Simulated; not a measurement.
# Mg on Rh(111): the work function

The potential energy of an electron, averaged over planes parallel to the surface, for a clean slab of Rh(111) and one with Mg on its upper face (PBE). Zero is each slab's Fermi level.

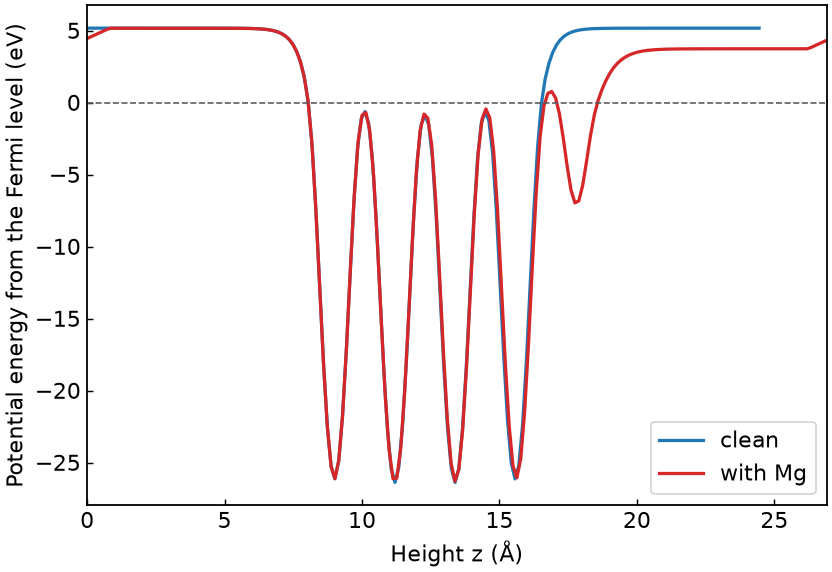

There is one Mg atom to 12.5 Å² of surface. Mg lowers the work function of the covered face from 5.17 to 3.73 eV; the bare lower face of the same slab stays at 5.16 eV. A drop means that the layer carries a dipole with its positive end outwards, of 0.10 e Å for each adsorbate. The slopes at the cell's edges are the counter-step of the dipole correction.

Values given without a source come from calculations.

What the underlying runs cost (PBE, cutoff 420 eV), all on 4 threads of Arm Neoverse V1, shared host:

| run | formula | atoms | k-mesh | wall time |
| --- | --- | --- | --- | --- |
| relaxation of atoms | Rh | 4 | 12×12×1 | 11 s |
| relaxation of atoms and DOS | MgRh8 | 18 | 6×6×1 | 4.9 min |
